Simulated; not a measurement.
**C2H3BZn: density, localisation and related maps**

```xyz
7

C    -0.7856    1.4432   -1.9541
C    -0.3718    2.3153   -1.2054
B    -1.2512    0.3567   -2.9129
Zn   -3.4571    0.0123   -2.1421
H    -1.6465    0.6622   -4.0145
H    -0.0046    3.0821   -0.5489
H    -0.9580   -0.7966   -2.6960
```

Geometry: B3LYP-D3(BJ)/def2-SVP.

The calculation used isolated molecule in a Gaussian basis; Kohn-Sham density functional theory, functional PBE0.

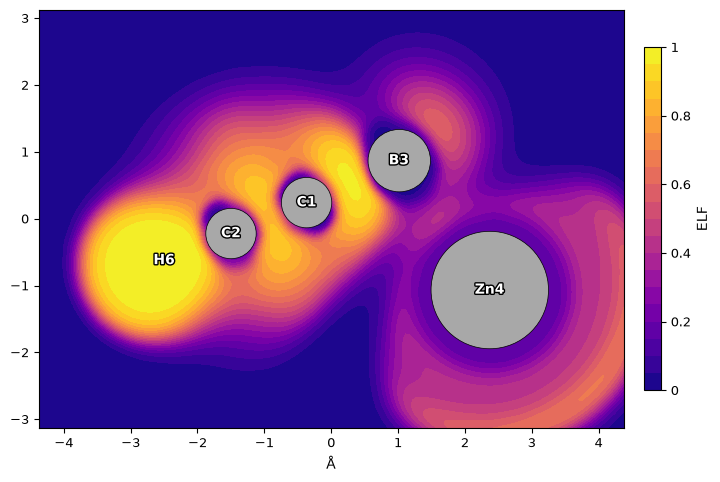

Figure 1. Electron localisation function on the plane of atoms C1, B3 and Zn4. Grey discs cover the atomic cores.

What do the fields say about this system?

Answer. The plane passes through C, B, Zn and H nuclei. C–C (1.22 Å): the ELF peaks at about 0.85 between the atoms; a short, multiple covalent bond. C–B (1.52 Å): the ELF peaks at about 0.95 between the atoms (localised, covalent bonding). Zn–B (2.36 Å): the ELF is about 0.35 at the midpoint. C–H (1.07 Å): the ELF climbs to about 1 towards the hydrogen, as it does in any bond to H (a covalent bond by its length).

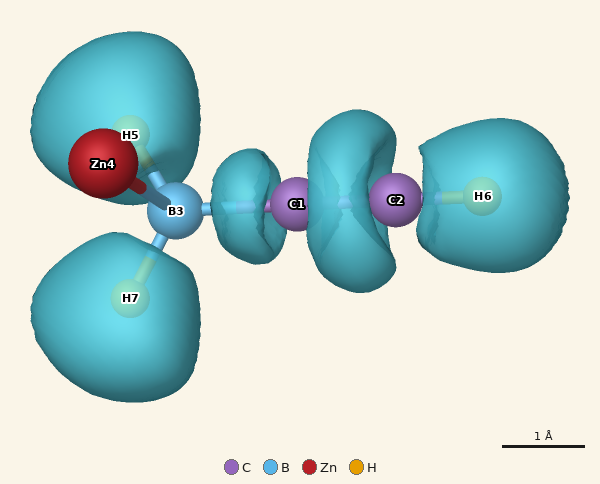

Figure 2. Isosurface of the electron localisation function at 0.75 (cyan), seen from one side. Core shells and regions of very low density are left out.

Identify the bonds, lone pairs and shells in this picture.

Answer. The ELF exceeds this value in one region between bonded B–C atoms (shared pairs), one region between bonded C–C atoms (shared pairs) and three regions around hydrogen nuclei.

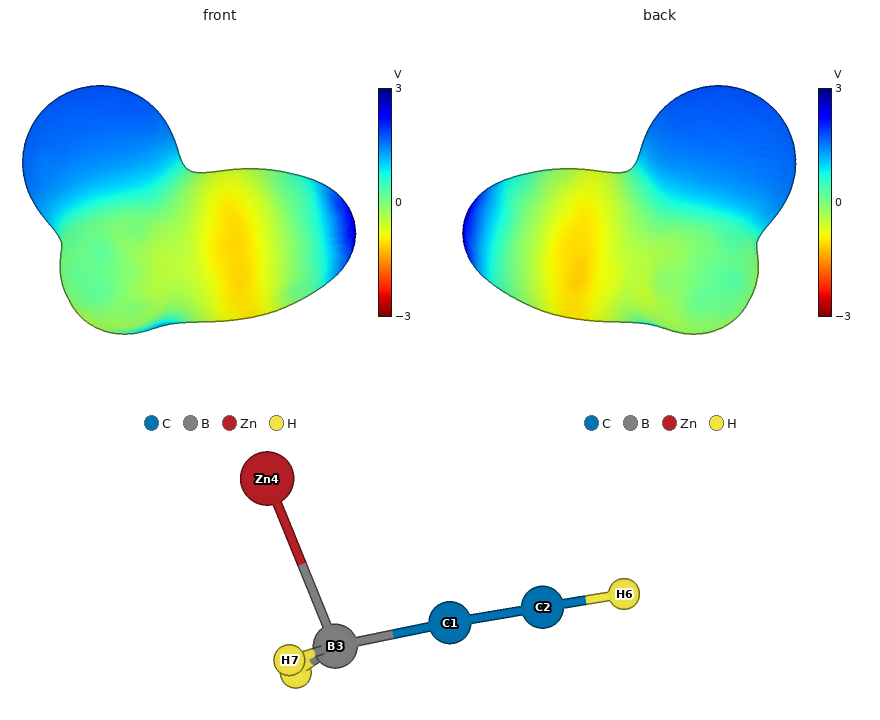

Figure 3. The electrostatic potential painted on the density surface at 0.004 e/bohr³, seen from the front and from behind; red is negative and blue positive. The bare structure is drawn below in the same view.

Which sites attract a positive test charge, and which a negative one?

Answer. A positive charge is drawn to the negative regions and a negative charge to the positive ones. The most negative region (about −1.1 V, or −25 kcal/mol for a unit charge) lies over C1 and C2, the most positive (about +2.4 V, or +55 kcal/mol for a unit charge) over H6.

How polar is the molecule by this calculation?

Answer. Its dipole moment is 2.15 D.

Cost: the run behind this (7 atoms in its input) needed 11 s on 2 threads of Arm Neoverse N1. Command: `dft run input.yaml --threads 2 --pin off --max-ram 4350MiB --events-out events.jsonl --progress --plain --runs-dir runs`. The host was shared, and the program was a development build.
